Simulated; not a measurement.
# AlH3 (model cell, started as ReO3 type): a soft mode frozen in, part 2 of 3

Which phase does AlH3 (model cell, started as ReO3 type) fall into along its unstable mode, and how much energy does it gain?

DFT PBEsol, scalar-relativistic, plane waves, PAW.

So far, highest frequency on the path or at a solved wavevector (cm⁻¹): step 2 (phonons on a q mesh) 2152. Also lowest frequency on the path (cm⁻¹): step 2 -315.

The structure was built from a prototype and need not be the compound's stable phase.

## 5. Energy along the mode, all amplitudes (two of the runs are shown above)

An imaginary frequency means negative curvature, so the energy should fall and then rise again as anharmonic terms take over.

Numbers from this step:

- depth at the lowest point sampled: 7.036 meV/atom
- largest atomic shift at that point: 0.45 Å

Energy from the parent against largest atomic shift:

```
largest atomic shift (Å)  energy from the parent (meV/atom)
                   0.000                                  0
                   0.040                             -0.146
                   0.080                             -0.575
                   0.140                              -1.68
                   0.220                              -3.74
                   0.320                              -6.32
                   0.450                              -7.04
                   0.600                               1.25
```

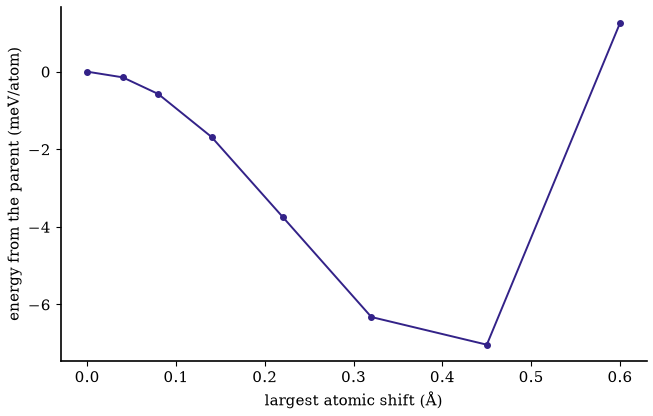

Energy from the parent against largest atomic shift.

Displacement at unit largest shift by atom:

```
atom   x (Å)   y (Å)   z (Å)   size
 Al1   0.000   0.000   0.000  0.000
 Al2   0.000   0.000   0.000  0.000
  H3   0.000   0.000   0.707  0.707
  H4   0.000   0.000  -0.707  0.707
  H5   0.000   0.000   0.707  0.707
  H6   0.000   0.000  -0.707  0.707
  H7  -0.707   0.707   0.000  1.000
  H8   0.707  -0.707   0.000  1.000
```

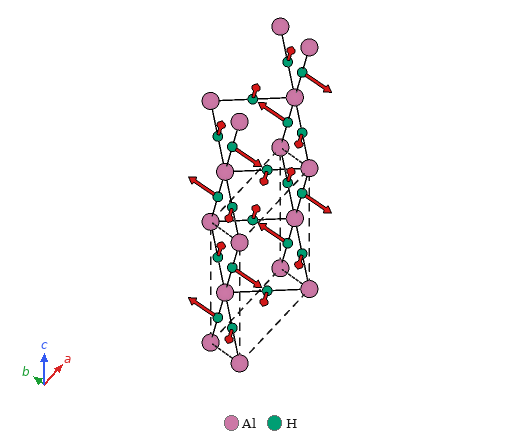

Displacement at unit largest shift as arrows, the longest 1.000 Å. 1×1×2 cells are drawn. Some periodic images of atoms are drawn too.

The lowest of the steps tried is at 0.45 Å, 7.04 meV/atom below the parent; the bottom of the well need not coincide with a step.

## 6. Relaxing from the distorted cell

Starting from the lowest point found, all atoms and the cell are let go, so that strain and other modes of the same symmetry can join in.

File input.yaml:

```yaml
crystal:
  lattice:
    - [3.4120061138, 3.4120061138, 0.0]
    - [3.4120061138, 0.0, 3.4120061138]
    - [3.4120061138, 0.0, -3.4120061138]
  atoms:
    - { symbol: Al, position: [0.0, 0.0, 0.0] }
    - { symbol: Al, position: [0.0, 0.5, 0.5] }
    - { symbol: H, position: [0.0, 0.2966291737, 0.2033708263] }
    - { symbol: H, position: [0.0, 0.7033708263, 0.7966291737] }
    - { symbol: H, position: [0.5, 0.2966291737, 0.2033708263] }
    - { symbol: H, position: [0.5, 0.7033708263, 0.7966291737] }
    - { symbol: H, position: [0.0932583474, 0.1567416526, 0.6567416526] }
    - { symbol: H, position: [-0.0932583474, 0.8432583474, 0.3432583474] }
kpoints:
  mp_grid: { grid: [10, 10, 10] }
hamiltonian:
  xc: pbesol
scf:
  occupations: { method: fixed }
output:
  forces: true
  stress: true
  eigenvalues: true
relax:
  adjacent_minimum: "off"
  f_tol: 0.002
  max_steps: 120
  cell: { stress_tol: 0.03 }
```

Run with:

```bash
dft run input.yaml --threads 4 --pin off --max-ram 7168MiB --backend cpu --events-out ev --progress --plain --runs-dir out
```

Numbers of over 12 decimals in the logs are rounded to 6 here.

Log:

```text
[...]
Crystal: 8 atoms, lattice volume = 79.444 Å³
Basis set: ecut = 420 eV, 1471 PW (Γ), exchange–correlation on 72×72×72 points (8 copies of the dense FFT grid, shifted against one another)
Bands: 14, of which v1, the nominal top of the filled ones, is band 6 counted from 1 (5 counted from 0)
Symmetry: 8 space group operations
[...]
k-points: 171 of 1000
[...]
SCF iter   1: F=—  HF=-1142.748206 eV  |F-HF|=—  |Δ(HF+E_count)|=         —  Δρ=7.26e-3  dr2=2.89e-2  ethr=1.77e-3  ⟨swp⟩=4.8  Hψ=12586  notcnv=0  defer=936
[...]
SCF iter   6: F=-1142.739705 eV  HF=-1142.739705 eV  |F-HF|=3.96e-11  |Δ(HF+E_count)|=   4.49e-8  Δρ=6.39e-7  dr2=2.84e-10  ethr=9.58e-11  ⟨swp⟩=7.2  Hψ=16004  notcnv=0
SCF 1 converged in 6 iterations: F = -1142.739705 eV  dr2 = 2.84e-10
[...]
relax step   1: F+E_penalty+E_count = -1142.73970537 eV  Δ(F+E_penalty+E_count) = +0.000e0 eV  max|allowed force component| = 4.905e-2 eV/Å  Δτ_max = 0.0000 Å  P = -3.575 GPa  Ω = 79.444 Å³  (6 SCF iters, dr2 threshold 1.00e-7 eV, accepted)
Crystal: 8 atoms, lattice volume = 74.517 Å³
Basis set: ecut = 420 eV, 1441 PW (Γ), exchange–correlation on 72×72×72 points (8 copies of the dense FFT grid, shifted against one another)
[...]
iter 1 solved again at ethr=3.30e-4 eV; its pass at ethr=3.10e-3 eV (dr2=3.96e-2 eV) is discarded
[...]
SCF iter   5: F=-1142.831493 eV  HF=-1142.831493 eV  |F-HF|=8.37e-11  |Δ(HF+E_count)|=   5.81e-7  Δρ=3.29e-6  dr2=7.68e-9  ethr=3.57e-9  ⟨swp⟩=3.2  Hψ=10555  notcnv=0
SCF 2 converged in 5 iterations: F = -1142.831493 eV  dr2 = 7.68e-9
[...]
relax step   2: F+E_penalty+E_count = -1142.83149332 eV  Δ(F+E_penalty+E_count) = -9.179e-2 eV  max|allowed force component| = 4.837e-2 eV/Å  Δτ_max = 0.0550 Å  P = -0.839 GPa  Ω = 74.517 Å³  energy of the carried Pulay correction = +5.049e-3 eV  (5 SCF iters, dr2 threshold 8.00e-7 eV, accepted)
Crystal: 8 atoms, lattice volume = 68.993 Å³
Basis set: ecut = 420 eV, 1343 PW (Γ), exchange–correlation on 72×72×72 points (8 copies of the dense FFT grid, shifted against one another)
[...]
SCF iter   5: F=-1142.872940 eV  HF=-1142.872940 eV  |F-HF|=5.89e-8  |Δ(HF+E_count)|=   4.06e-7  Δρ=1.57e-5  dr2=1.39e-7  ethr=6.67e-9  ⟨swp⟩=9.7  Hψ=17224  notcnv=0
SCF 3 converged in 5 iterations: F = -1142.872940 eV  dr2 = 1.39e-7
[...]
relax step   3: F+E_penalty+E_count = -1142.87294021 eV  Δ(F+E_penalty+E_count) = -4.145e-2 eV  max|allowed force component| = 1.826e-2 eV/Å  Δτ_max = 0.1889 Å  P = +0.510 GPa  Ω = 68.993 Å³  energy of the carried Pulay correction = +1.111e-2 eV  (5 SCF iters, dr2 threshold 8.00e-7 eV, accepted)
[...]
relax step   4: F+E_penalty+E_count = -1142.87912960 eV  Δ(F+E_penalty+E_count) = -6.189e-3 eV  max|allowed force component| = 3.218e-2 eV/Å  Δτ_max = 0.0265 Å  P = +0.106 GPa  Ω = 69.815 Å³  energy of the carried Pulay correction = +1.018e-2 eV  (4 SCF iters, dr2 threshold 8.00e-7 eV, accepted)
[...]
relax step   5: F+E_penalty+E_count = -1142.88024207 eV  Δ(F+E_penalty+E_count) = -1.112e-3 eV  max|allowed force component| = 1.272e-3 eV/Å  Δτ_max = 0.0208 Å  P = -0.019 GPa  Ω = 69.634 Å³  energy of the carried Pulay correction = +1.038e-2 eV  (4 SCF iters, dr2 threshold 2.67e-7 eV, accepted)
[...]
relax step   6: F+E_penalty+E_count = -1142.88029716 eV  Δ(F+E_penalty+E_count) = -5.508e-5 eV  max|allowed force component| = 3.060e-4 eV/Å  Δτ_max = 0.0009 Å  P = +0.002 GPa  Ω = 69.590 Å³  energy of the carried Pulay correction = +1.043e-2 eV  (4 SCF iters, dr2 threshold 3.55e-9 eV, accepted)
[...]
relax step   7: F+E_penalty+E_count = -1142.87388317 eV  Δ(F+E_penalty+E_count) = +6.414e-3 eV  max|allowed force component| = 4.481e-4 eV/Å  Δτ_max = 0.0000 Å  P = -0.101 GPa  Ω = 69.590 Å³  stress off target by 1.25e-1 GPa  SCF on the basis re-selected at this cell (its energy is not comparable with the rows above)  (5 SCF iters)
[...]
relax step   8: F+E_penalty+E_count = -1142.87420382 eV  Δ(F+E_penalty+E_count) = -3.206e-4 eV  max|allowed force component| = 4.269e-4 eV/Å  Δτ_max = 0.0052 Å  P = -0.000 GPa  Ω = 69.381 Å³  energy of the carried Pulay correction = +2.331e-4 eV  (4 SCF iters, dr2 threshold 3.92e-8 eV, accepted)
[...]
SCF iter   4: F=-1142.873974 eV  HF=-1142.873974 eV  |F-HF|=9.09e-13  |Δ(HF+E_count)|=  3.38e-10  Δρ=3.09e-8  dr2=6.48e-13  ethr=1.00e-12  ⟨swp⟩=10.5  Hψ=16433  notcnv=0
SCF 9 converged in 4 iterations: F = -1142.873974 eV  dr2 = 6.48e-13
relax step   9: F+E_penalty+E_count = -1142.87397350 eV  Δ(F+E_penalty+E_count) = +2.303e-4 eV  max|allowed force component| = 4.366e-4 eV/Å  Δτ_max = 0.0000 Å  P = -0.003 GPa  Ω = 69.381 Å³  stress off target by 6.50e-3 GPa  SCF on the basis re-selected at this cell (its energy is not comparable with the rows above)  (4 SCF iters)
[...]
SCF converged after 4 iterations
Free energy (F): -1142.873974 eV
[...]
Internal energy: -1142.873974 eV  (E = F + TS)
E sigma→0 (E₀):  -1142.873974 eV
Fermi energy:    2.153047 eV
[...]
--- Forces (eV/Å), atoms counted from 1 ---
  atom   1  Al     0.00000000     0.00000000    -0.00000000
  atom   2  Al    -0.00000000    -0.00000000     0.00000000
  atom   3  H      0.00000000    -0.00000000     0.00042660
  atom   4  H     -0.00000000     0.00000000    -0.00042660
  atom   5  H      0.00000000    -0.00000000     0.00042660
  atom   6  H     -0.00000000     0.00000000    -0.00042660
  atom   7  H     -0.00043659     0.00043659    -0.00000000
  atom   8  H      0.00043659    -0.00043659     0.00000000
  max |Σ_I F_I| component: 1.08e-19 eV/Å
--- Stress (GPa, compression-positive) ---
       -0.001509       0.004993      -0.000000
        0.004993      -0.001509       0.000000
       -0.000000       0.000000      -0.004538
  P = ⅓ Tr σ = -0.0025 GPa (-0.025 kbar)
--- Band table (eV; the first three rows and the last of 171) ---
  k-point 0: bands = [... 2 lower, -1.0238, -0.8961, 0.7307, 0.8197, 2.9701, 6.5028, 6.9807, 7.1468, ... 4 higher]
  k-point 1: bands = [... 2 lower, -1.2844, -0.9686, 0.6564, 0.7297, 3.2620, 6.3891, 6.7054, 6.8083, ... 4 higher]
  k-point 2: bands = [... 2 lower, -1.2730, -0.9570, 0.4454, 0.4691, 3.8040, 5.9519, 6.7150, 6.7743, ... 4 higher]
  k-point 170: bands = [... 2 lower, -3.0736, -2.6183, -0.1889, 0.5758, 6.4281, 7.0328, 8.7690, 8.9573, ... 4 higher]
--- Relaxed structure (7 steps of the walk, 7 accepted, 2 SCFs on fresh bases) ---
  F+E_penalty+E_count = -1142.87397350 eV   max|allowed force component| = 4.366e-4 eV/Å   (the final SCF, on the basis selected at the relaxed cell)
  cell:  # Å, volume = 69.3807 Å³
    - [3.394989, 3.394989, 0.0]
    - [3.281110, 0.113879, 3.226196]
    - [3.281110, 0.113879, -3.226196]
  atoms:
    - { symbol: Al, position: [-2.5420872913454694e-19, -5.719696405527321e-19, 4.44865275985457e-19] }
    - { symbol: Al, position: [0.0, 0.500000, 0.500000] }
    - { symbol: H, position: [0.0, 0.323237, 0.176763] }
    - { symbol: H, position: [-1.3877787807814457e-17, 0.676763, 0.823237] }
    - { symbol: H, position: [0.500000, 0.323237, 0.176763] }
    - { symbol: H, position: [0.500000, 0.676763, 0.823237] }
    - { symbol: H, position: [0.143876, 0.106124, 0.606124] }
    - { symbol: H, position: [-0.143876, 0.893876, 0.393876] }
```

It took 20 s on 4 threads of Arm Neoverse V2, shared host; peak memory 0.5 GiB; 78 s of CPU time.

Relaxation path:

```
step  energy less that of the first step (eV)  largest force component (eV/Å)  pressure (GPa)  volume (Å³)
   1                                   0.0000                          0.0491           -3.58        79.44
   2                                  -0.0918                          0.0484           -0.84        74.52
   3                                  -0.1332                          0.0183            0.51        68.99
   4                                  -0.1394                          0.0322            0.11        69.82
   5                                  -0.1405                          0.0013           -0.02        69.63
   6                                  -0.1406                          0.0003            0.00        69.59
  7*                                  -0.1342                          0.0004           -0.10        69.59
   8                                  -0.1345                          0.0004            0.00        69.38
  9*                                  -0.1343                          0.0004            0.00        69.38
```

Relaxation steps marked * repeat the geometry before them on a plane-wave basis chosen anew for their cell, so energy and pressure can jump there.

Forces are held to the 8 operations that the run works with; a distortion that breaks them can't arise in this run.

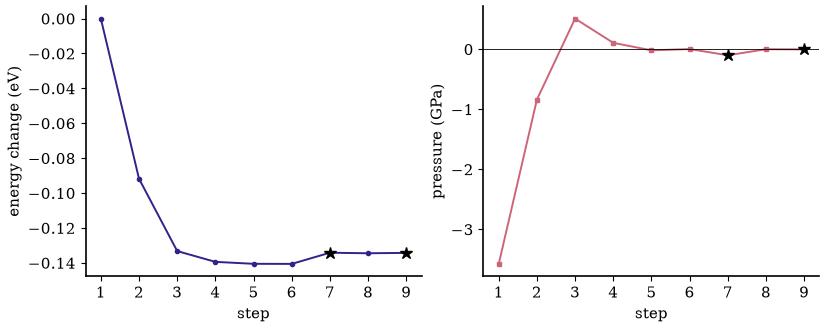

Energy and pressure along the relaxation. Stars mark steps on a basis chosen anew.

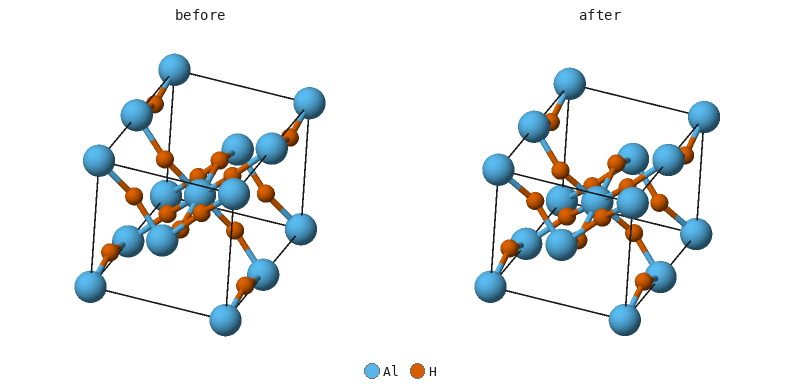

The structure before and after the relaxation, drawn at the same scale.

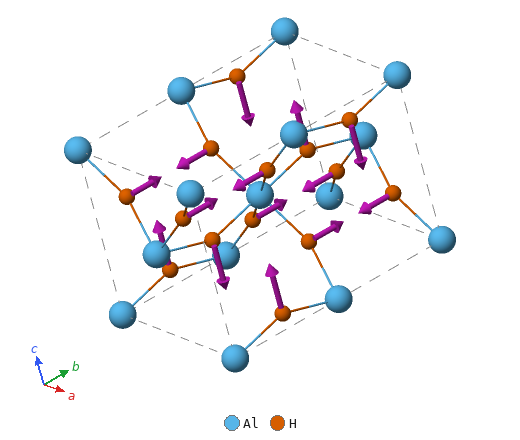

Displacements in the relaxation, exaggerated, measured against the changing cell; the longest in the cell stands for 0.23 Å. Some periodic images of atoms are drawn too.

```
conventional cell, symmetrised  before  after   change
                         a (Å)   4.825  4.801   -0.5 %
                         b (Å)   6.824  6.452   -5.4 %
                         c (Å)   4.825  4.479   -7.2 %
              volume (Å³/atom)    9.93   8.67  -12.7 %
```

The atoms that moved most (Å, as changes of fractional coordinates times the final cell):

```
atom      dx      dy      dz  length
  H7  -0.160   0.160   0.000   0.227
  H8   0.160  -0.160   0.000   0.227
  H3   0.000   0.000   0.172   0.172
  H5   0.000   0.000   0.172   0.172
  H4   0.000   0.000  -0.172   0.172
  H6   0.000   0.000  -0.172   0.172
```

Numbers from this step:

- pressure: -0.002519 GPa
- gap on the k-mesh: 0.8171 eV
- volume per atom: 8.673 Å³

The distorted start has space group Imma; the relaxation ends in Imma.

## 7. The new phase in its own primitive cell

The relaxed structure is symmetrised, reduced to its primitive cell and relaxed tightly, as its phonons need.

File input.yaml:

```yaml
crystal:
  lattice:
    - [-2.4006196416, 3.2261957219, 2.2395709014]
    - [2.4006196416, -3.2261957219, 2.2395709014]
    - [2.4006196416, 3.2261957219, -2.2395709014]
  atoms:
    - { symbol: Al, position: [0.0, 0.0, 0.0] }
    - { symbol: Al, position: [0.5, 0.0, 0.5] }
    - { symbol: H, position: [0.1767628966, 0.0, 0.6767628966] }
    - { symbol: H, position: [0.8232371034, 0.0, 0.3232371034] }
    - { symbol: H, position: [0.1767628966, 0.5, 0.1767628966] }
    - { symbol: H, position: [0.8232371034, 0.5, 0.8232371034] }
    - { symbol: H, position: [0.6061239475, 0.8561239475, 0.75] }
    - { symbol: H, position: [0.3938760525, 0.1438760525, 0.25] }
kpoints:
  mp_grid: { grid: [8, 8, 8] }
hamiltonian:
  xc: pbesol
scf:
  occupations: { method: fixed }
output:
  forces: true
  stress: true
  eigenvalues: true
relax:
  adjacent_minimum: "off"
  f_tol: 0.001
  max_steps: 60
  cell: { stress_tol: 0.01 }
```

Log:

```text
[...]
Crystal: 8 atoms, lattice volume = 69.381 Å³
Basis set: ecut = 420 eV, 1357 PW (Γ), exchange–correlation on 64×64×64 points (8 copies of the dense FFT grid, shifted against one another)
Bands: 14, of which v1, the nominal top of the filled ones, is band 6 counted from 1 (5 counted from 0)
Symmetry: 8 space group operations
[...]
k-points: 95 of 512
[...]
atoms:
    - { symbol: Al, position: [0.0, 0.0, 0.0] }
    - { symbol: Al, position: [0.500000, 0.0, 0.500000] }
    - { symbol: H, position: [0.176763, 0.0, 0.676763] }
    - { symbol: H, position: [0.8232371034, 0.0, 0.3232371034] }
    - { symbol: H, position: [0.176763, 0.5, 0.176763] }
    - { symbol: H, position: [0.8232371034, 0.5, 0.8232371034] }
    - { symbol: H, position: [0.6061239475, 0.8561239475, 0.75] }
    - { symbol: H, position: [0.393876, 0.143876, 0.250000] }
[key lines of the parts left out:]
SCF converged after 4 iterations
Free energy (F): -1142.874002 eV
Fermi energy:    2.153044 eV
P = ⅓ Tr σ = -0.0026 GPa (-0.026 kbar)
```

It took 2.4 s on 4 threads; peak memory 0.4 GiB.

Little changed from the start: no atom moved by 0.005 Å and no cell edge by 0.1 %.

Numbers from this step:

| Property | Result |
| --- | --- |
| pressure | -0.002579 GPa |
| direct gap on mesh | 2.150 eV |

The largest force component left is 0.62 meV/Å and the pressure is -0.003 GPa, within the tolerances set. The cell now holds 8.67 Å³/atom.

(Part 2 of 3 ends here.)

[Logs are printed without paths, hosts, clocks, repeated set-up lines and the standing remarks that a program may print on its own settings, such as how far it seeks lower states.]

[Hosts, paths, dates, database ids (printed as entryN), source tags and the programs' standing remarks are cut or masked in the printed files.]
